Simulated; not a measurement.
System: LaScSi, space group I4/mmm (No. 139), 6 atoms in the cell, a structure borrowed from another compound.

```yaml
crystal:
  lattice:
    - [0.00000, 4.30575, 0.00000]
    - [4.30575, 0.00000, 0.00000]
    - [2.15288, 2.15288, -7.90976]
  atoms:
    - { symbol: Sc, position: [0.50000, 0.00000, 0.00000] }
    - { symbol: Sc, position: [0.00000, 0.50000, 0.00000] }
    - { symbol: La, position: [0.32600, 0.32600, 0.34800] }
    - { symbol: La, position: [0.67400, 0.67400, 0.65200] }
    - { symbol: Si, position: [0.12400, 0.12400, 0.75200] }
    - { symbol: Si, position: [0.87600, 0.87600, 0.24800] }
```

DFT with r2SCAN, PAW plane waves, no spin polarisation, 8×8×5 k mesh, 500 eV cutoff.

Predict the main features of the band structure and density of states. The path is Γ–X–P–N–Γ–M–S.

A metal: 3 bands cross the Fermi level along this path. The last band that the electron count would fill rises to 0.20 eV above the Fermi level between N and Γ, leaving holes there, and the next band dips to 0.32 eV below it at Γ, holding electrons: an overlap of 0.52 eV. The density of states at the Fermi level isn't well fixed here: it changes fast, and within 0.3 eV it runs from 3.5 to 7.9 per eV and cell. By projected weight, the states within 0.3 eV of the Fermi level are La 5d (45 %) and Sc 3d (40 %).

The structure was built from a prototype or by substitution, so it need not be a known phase. The atoms aren't at rest in this cell (largest force 0.6 eV/Å), so the relaxed material can differ.

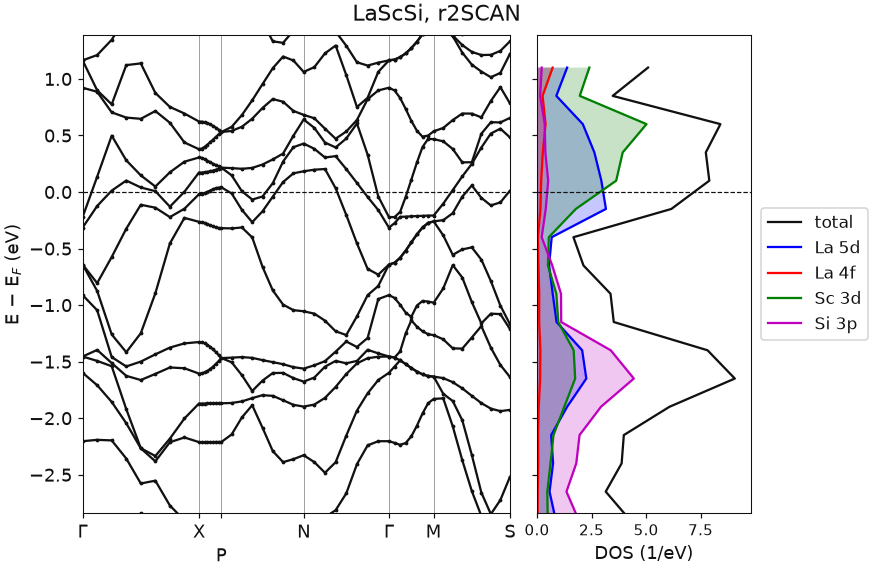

Band structure and density of states. Energies are counted from the Fermi level. The path runs straight from each named point to the next. The partial curves are projected on Löwdin-orthogonalised atomic shells.

Run time: the run behind this (6 atoms in its input) took 2.7 min of wall time on one thread (processor not recorded). The program was a development build.
